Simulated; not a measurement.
**AlH8N3: density, localisation and related maps**

The calculation's input:

```
crystal:
  periodic: [false, false, false]
  atoms:
    - {symbol: Al, position_ang: [0.387490, -0.284659, -0.436603]}
    - {symbol: N, position_ang: [0.335671, 1.377630, 0.785093]}
    - {symbol: N, position_ang: [-1.117818, 0.050850, -1.396893]}
    - {symbol: N, position_ang: [0.242749, -1.568169, 0.837959]}
    - {symbol: H, position_ang: [1.112559, 2.022691, 0.701551]}
    - {symbol: H, position_ang: [1.821286, -0.081074, -1.126152]}
    - {symbol: H, position_ang: [0.293597, 1.027944, 1.737255]}
    - {symbol: H, position_ang: [-0.528515, 1.865360, 0.570396]}
    - {symbol: H, position_ang: [-1.060769, 0.437982, -2.326944]}
    - {symbol: H, position_ang: [-1.901845, -0.583816, -1.373472]}
    - {symbol: H, position_ang: [1.022918, -2.172042, 1.047660]}
    - {symbol: H, position_ang: [-0.607119, -2.092697, 0.980150]}
basis:
  gaussian: {orbitals: def2-TZVPP}
hamiltonian: {xc: pbe0, dispersion: d4}
output: {orbitals: {seedname: orbitals}}
```

Run with:

```sh
dft run in.yaml --threads 4 --pin off --events-out ev --progress --plain --max-ram 9574MiB
```

The product side of a reaction path; geometry: PBE0-D4/def2-TZVP.

Computed with RKS PBE0-D4/def2-TZVPP.

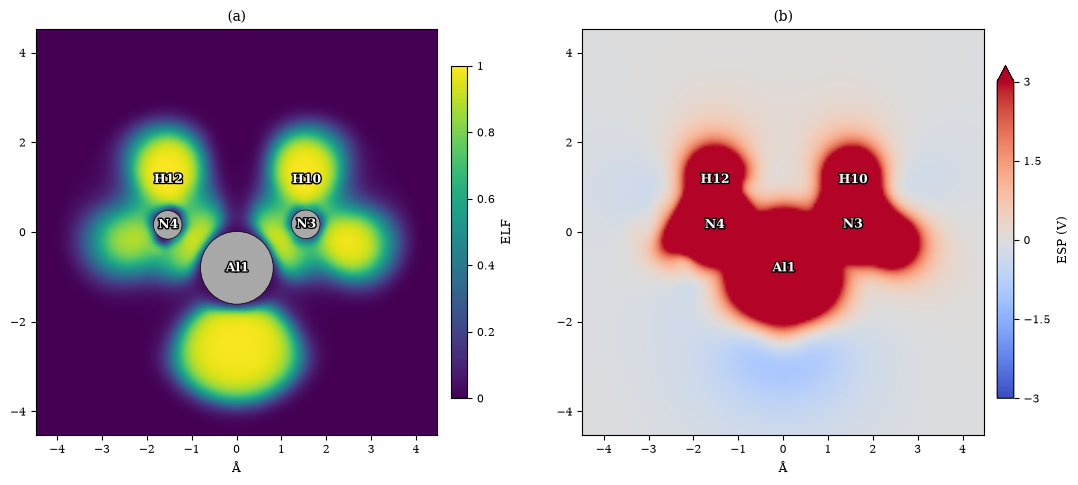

Figure 1. (a) electron localisation function; (b) electrostatic potential on the plane of atoms Al1, N4 and H12. Grey discs cover the atomic cores in the ELF map.

> What do the fields say about this system?

- The section cuts through Al, N and H sites.
- Al–N (1.81 Å): the ELF peaks at about 0.90 in the valence shell of N, 0.6 Å from its nucleus, and is about 0.65 at the midpoint.
- N–H (1.01 Å): the ELF climbs to about 1 towards the hydrogen, as it does in any bond to H; an ordinary covalent bond to hydrogen.
- In this plane, outside the dense part of the molecule, the potential is most negative (−1.0 V) near H6, which lies off the plane.

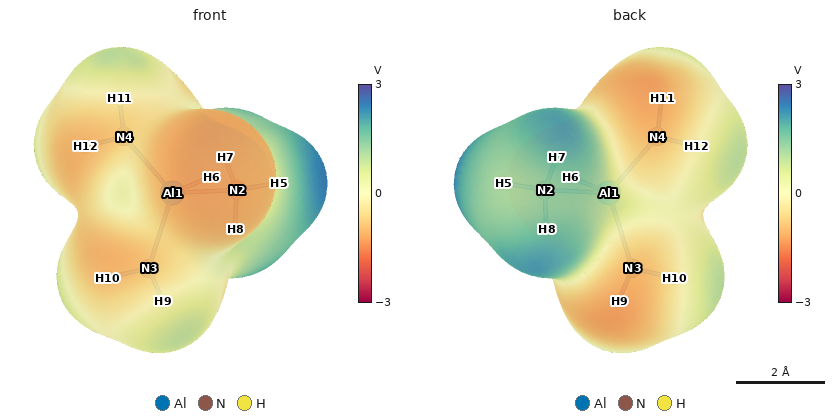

Figure 2. The electrostatic potential painted on the density surface at 0.002 e/bohr³, seen from the front and from behind; red is negative and blue positive.

> Describe the electrostatic potential map.

The most negative region (about −1.3 V, or −30 kcal/mol for a unit charge) lies over N3, N4 and H6, the most positive (about +2.4 V, or +55 kcal/mol for a unit charge) over H5.

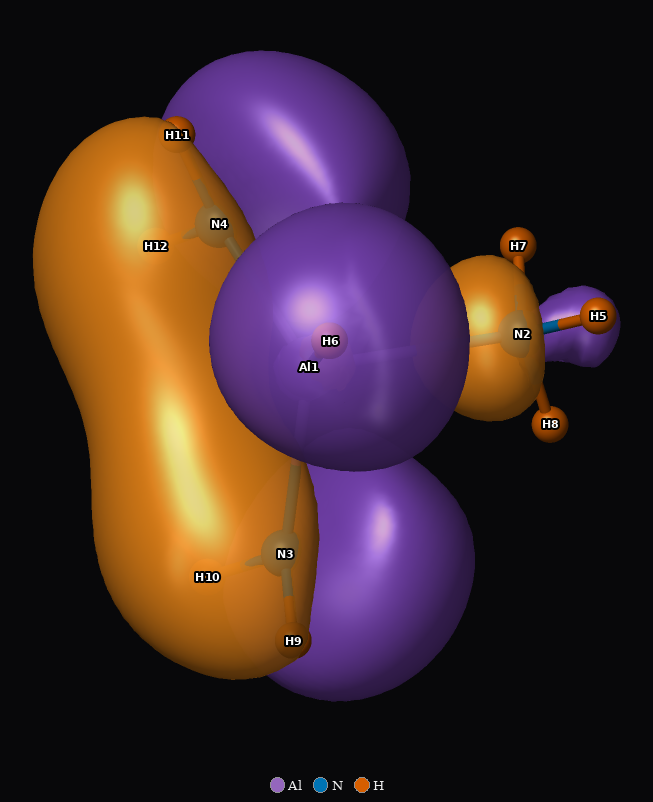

Figure 3. The HOMO−1 at ±0.06 Å⁻³ᐟ² (orange and purple are the two phases), seen across its widest extent.

> Describe this orbital and give its energy.

By Hirshfeld shares it lies mainly on N4 (about 35 %), N3 (about 30 %), Al1 (about 15 %) and H6 (about 10 %). Its energy is −6.47 eV.

The PBE0-D4/def2-TZVPP run behind this (12 atoms in its input) took 2.7 s on 4 threads of Arm Neoverse V1. The host was shared, so the time is rough. The program was a development build.
